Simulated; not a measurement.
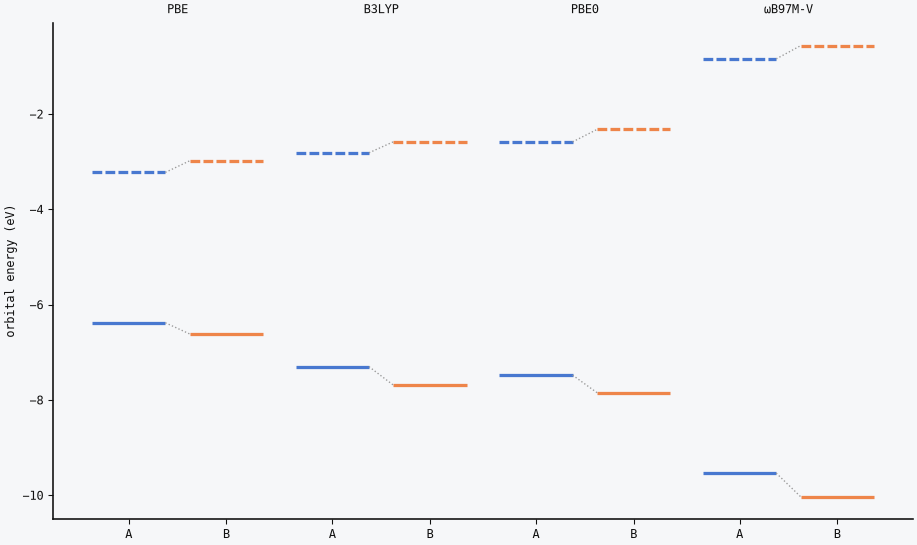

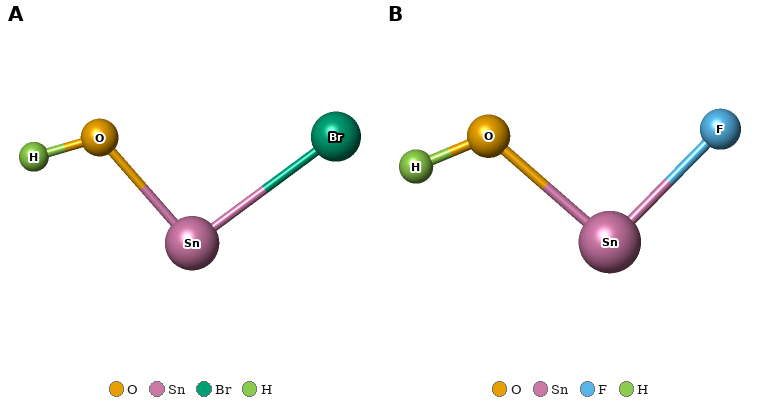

One change: A, SnHOBr (SMILES [OH][Sn][Br]), becomes B, SnHOF (SMILES [OH][Sn][F]). Br on Sn is replaced by F. HOMO (solid) and LUMO (dashed) computed in def2-TZVPP at PBE0-D4/def2-TZVP geometries, both minima by their frequencies, gas phase.

What does the change do to HOMO and LUMO?

Answer. PBE: the HOMO falls by 0.24 eV, the LUMO rises by 0.25 eV, and the separation goes from 3.15 to 3.64 eV. B3LYP: the HOMO falls by 0.39 eV, the LUMO rises by 0.23 eV, and the separation goes from 4.49 to 5.11 eV. PBE0: the HOMO falls by 0.37 eV, the LUMO rises by 0.26 eV, and the separation goes from 4.90 to 5.52 eV. ωB97M-V: the HOMO falls by 0.50 eV, the LUMO rises by 0.28 eV, and the separation goes from 8.69 to 9.47 eV.

Do the functionals agree on the effect?

Answer. They agree on the direction for both levels; the HOMO shift lies between −0.50 and −0.24 eV and the LUMO shift between 0.23 and 0.28 eV, while the separations themselves differ by up to 5.8 eV between functionals.

Caveats: core potentials past krypton; spin-orbit coupling is left out, and with Sn it can shift these values.
